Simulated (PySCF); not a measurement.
C₅H₆Cl₂Si (SMILES ClC(Cl)C1=CC=C[SiH2]1)

```xyz
14

Cl    2.6356    0.5051   -1.7019
C     2.0794   -0.2214   -0.1626
Cl    2.8661    0.6044    1.2175
C     0.6081   -0.1365   -0.0475
C    -0.1902   -1.2151    0.1139
C    -1.6399   -0.9625    0.2227
C    -2.0453    0.3234    0.1522
Si   -0.5149    1.3816   -0.0855
H     2.4474   -1.2552   -0.1570
H     0.1952   -2.2406    0.1656
H    -2.3253   -1.8071    0.3536
H    -3.0976    0.6063    0.2205
H    -0.4876    2.1052   -1.3895
H    -0.2613    2.3459    1.0237
```

Geometry: PBE0-D3(BJ)/def2-SVP.

These are results of CAM-B3LYP/def2-SVPD, SCF density, gas phase in PySCF 2.14.0, not measurements.

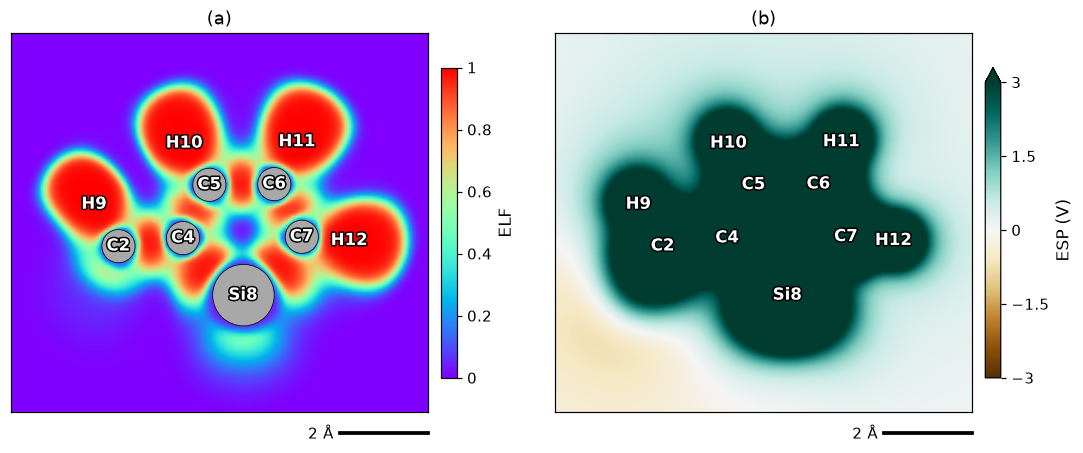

Figure 1. (a) electron localisation function; (b) electrostatic potential on the plane of atoms C7, C6 and H11. Grey discs cover the atomic cores in the ELF map.

> Read the bonding off the picture.

- Atoms in the plane: C, Si and H.
- C–C (1.35 Å): the ELF peaks at about 0.90 between the atoms, as expected for a covalent bond.
- C–Si (1.88 Å): the ELF peaks at about 0.95 between the atoms; localised, covalent bonding.
- C–H (1.09 Å): the ELF climbs to about 1 towards the hydrogen, as it does in any bond to H (an ordinary covalent bond to hydrogen).
- C–C (1.48 Å): the ELF peaks at about 0.95 between the atoms: localised, covalent bonding.
- In this plane, outside the dense part of the molecule, the potential is most negative (−0.7 V) near Cl1, which lies off the plane.

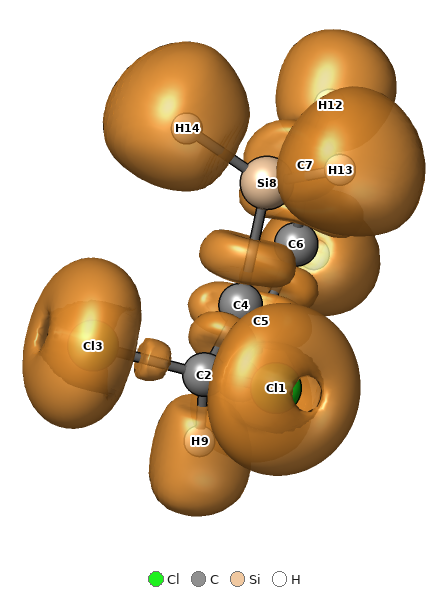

Figure 2. Isosurface of the electron localisation function at 0.8 (orange), seen at an oblique angle. Core shells and regions of very low density are left out.

> Describe the localisation domains.

The surface consists of four regions between bonded C–C atoms (shared pairs), two regions between bonded C–Cl atoms (shared pairs), two regions between bonded C–Si atoms (shared pairs), six regions around hydrogen nuclei and two rings or bowls of non-bonding electrons around Cl.


 C–Cl (1.79 Å): the ELF peaks at about 0.90 between the atoms: localised, covalent bonding.

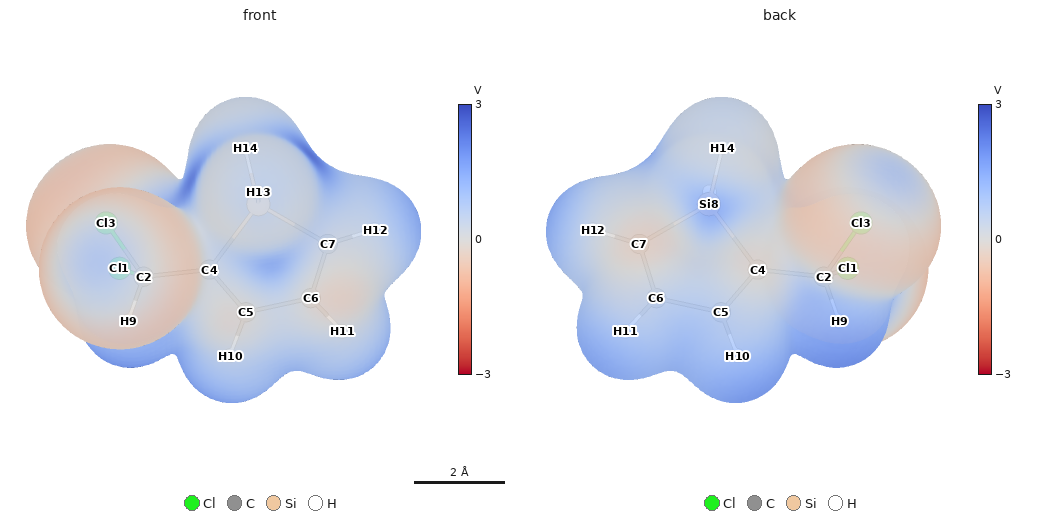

Figure 3. The molecular electrostatic potential painted on the density surface at 0.004 e/bohr³, seen from the front and from behind; the colour scale runs from red (negative) to blue (positive).

> Which sites attract a positive test charge, and which a negative one?

A positive charge is drawn to the negative regions and a negative charge to the positive ones. The most negative region (about −0.7 V, or −16 kcal/mol for a unit charge) lies over Cl1 and Cl3, the most positive (about +2.1 V, or +48 kcal/mol for a unit charge) over Si8. Cl1 shows a σ-hole: about +0.8 V, or +18 kcal/mol for a unit charge at the tip opposite its bond, against about −0.5 V, or −12 kcal/mol for a unit charge on its flanks. Cl3 shows a σ-hole: about +0.8 V, or +18 kcal/mol for a unit charge at the tip opposite its bond, against about −0.5 V, or −12 kcal/mol for a unit charge on its flanks.

Run time: the TDDFT CAM-B3LYP/def2-SVPD run behind this (14 atoms in its input) needed 1.8 min on one thread of Intel Xeon 6975P-C, with a peak memory of 1.1 GiB. The host was shared, so the time is rough.
